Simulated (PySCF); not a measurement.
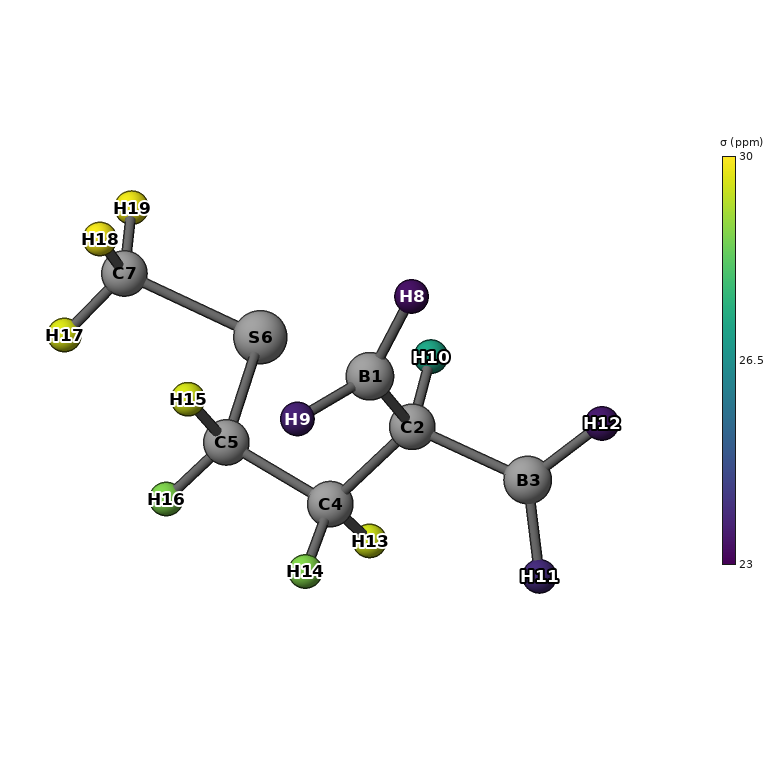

Atoms are coloured by their isotropic NMR shieldings (H only, the others grey). The computed structure is the end point of a GFN2-xTB optimisation. No frequency run is at hand to confirm it as a minimum. Level of theory: GIAO PBE0/pcSseg-1 NMR shielding, non-relativistic, gas phase (PySCF 2.14.0).

List the isotropic NMR shieldings of the H atoms.

| atom | σ (ppm) |
| --- | --- |
| H8 | 23.35 |
| H9 | 23.69 |
| H10 | 27.13 |
| H11 | 23.91 |
| H12 | 23.52 |
| H13 | 29.50 |
| H14 | 28.66 |
| H15 | 29.52 |
| H16 | 28.64 |
| H17 | 29.58 |
| H18 | 29.85 |
| H19 | 29.78 |

The geometry is semi-empirical. Around B such bond lengths and angles can be off by a tenth of an ångström or more and by several degrees, and values that hang on the shape move with them.

Timing: the PBE0/pcSseg-1 NMR shielding run behind this (19 atoms in its input) took 31 s (wall time) on one thread of Arm Neoverse V2, with a peak memory of 0.83 GiB. The host was shared with other jobs, which can slow a run.
